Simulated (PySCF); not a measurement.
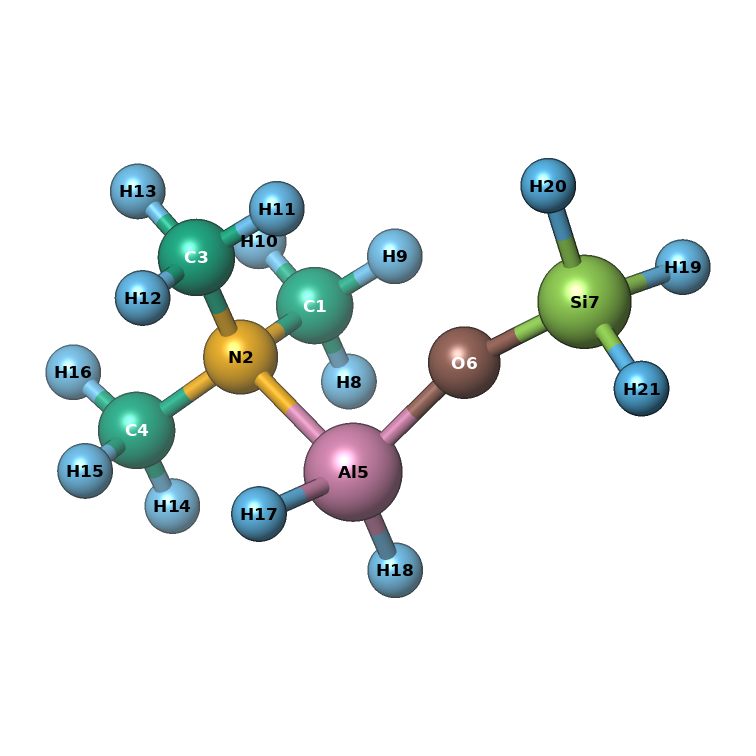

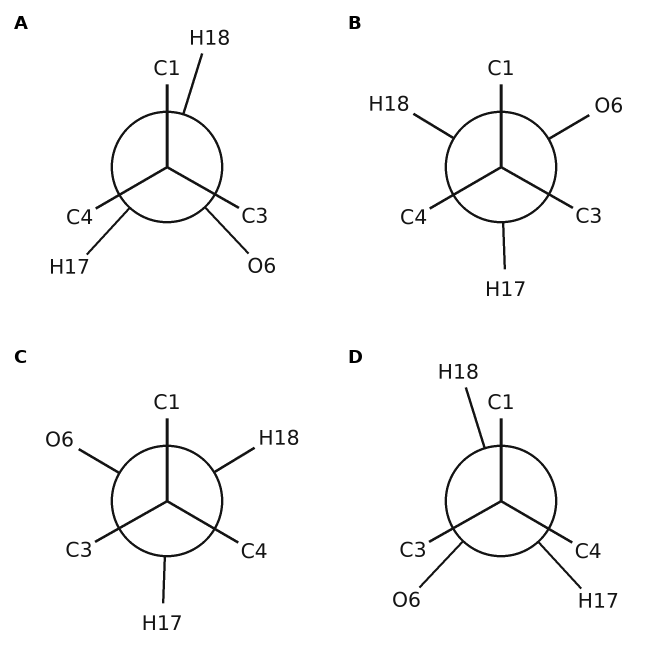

Depth is shown by fading: the farther an atom, the more it takes the colour of the background. Bonds that would overlap in a projection are set slightly apart. Computed geometry: PBE0-D3(BJ)/def2-SVP optimisation. No frequency run is at hand to confirm it as a minimum.

> Which Newman projection shows the view along N2–Al5, with N2 in front?

B. The torsion angle C1–N2–Al5–O6 is 60°, synclinal (gauche).

Time and hardware: the PBE0-D3(BJ)/def2-SVP geometry optimisation behind this took 3.8 min of wall time on one thread of Arm Neoverse V1. Shared host.
